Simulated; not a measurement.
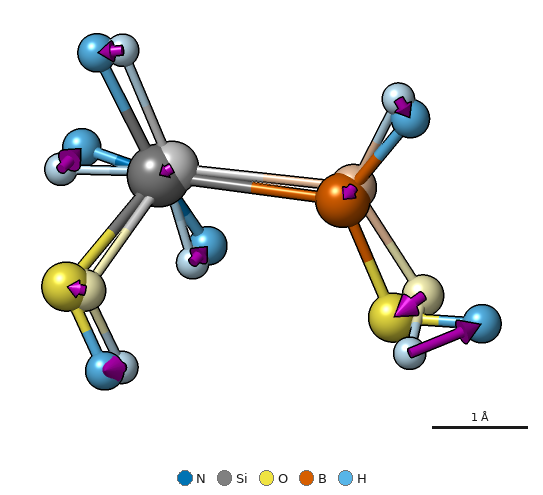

A relaxation of BSiNH$_{6}$O$_{2}$ (coarse preliminary run). The starting structure is drawn faded, the final one solid; purple arrows show the displacements, at their true length. The two geometries are superimposed by the best rigid fit.

Style: ball-and-stick. Shown at a tilt.

The start comes from a force field.

All numbers below come from an electronic-structure code, RKS PBE-D4/def2-SVP. Set-up: force threshold 0.03 eV/Å; at most 200 steps.

Q: Which element moves most?

A: Hydrogen: up to 0.87 Å, against 0.42 Å for oxygen.

Q: What happened in the run?

A: After 12 geometry steps the energy has fallen by 130.2 kJ/mol. The largest force component goes from 2.2 to 0.019 eV/Å. The atom that moves furthest after the best rigid fit is an H atom (0.87 Å). Largest moves by element: H 0.87 Å, O 0.42 Å, B 0.19 Å, Si 0.16 Å, N 0.08 Å. Near-neighbour distances that change, for instance: H–N 1.117 → 1.023 Å, H–Si 1.424 → 1.500 Å, N–Si 1.804 → 1.746 Å, B–Si 1.977 → 2.032 Å. Among the angles between lasting bonds that change: Si–N–H 103.3° → 120.7°, Si–N–H 107.8° → 119.5°, Si–O–H 101.4° → 112.3°. Among other motions, groups turn about B–O by about 90°, O–Si by about 20°.

Timing: the run behind this (11 atoms in its input) took 16 s of wall time on 4 threads of Arm Neoverse V1. Command: `dft run in.yaml --threads 4 --pin off --events-out ev --progress --plain --max-ram 10444MiB`. The host was shared, so the time is rough. The program was a development build.
